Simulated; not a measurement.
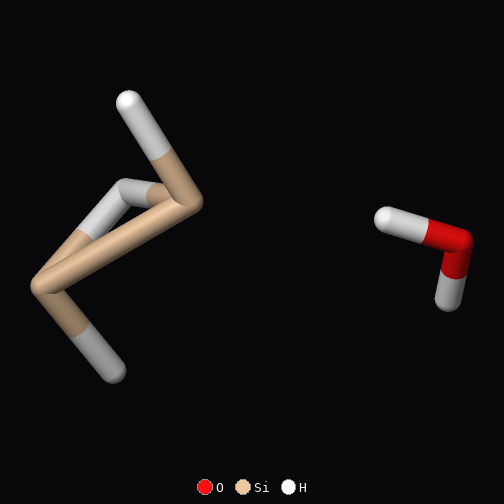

State: charge −1, singlet. The geometry was computed by an optimisation with PBE0-D4/def2-TZVPD. No frequency run is at hand to confirm it as a minimum. Method: RKS r2SCAN-D4/def2-TZVPPD.

**Give the dispersion correction at this level.**

−3.9 kJ/mol.

Time and hardware: a run of the r2SCAN-D4/def2-TZVPPD calculation behind this took 4.9 s of wall time on 2 threads of Intel Xeon Platinum 8259CL. Shared host; development build.
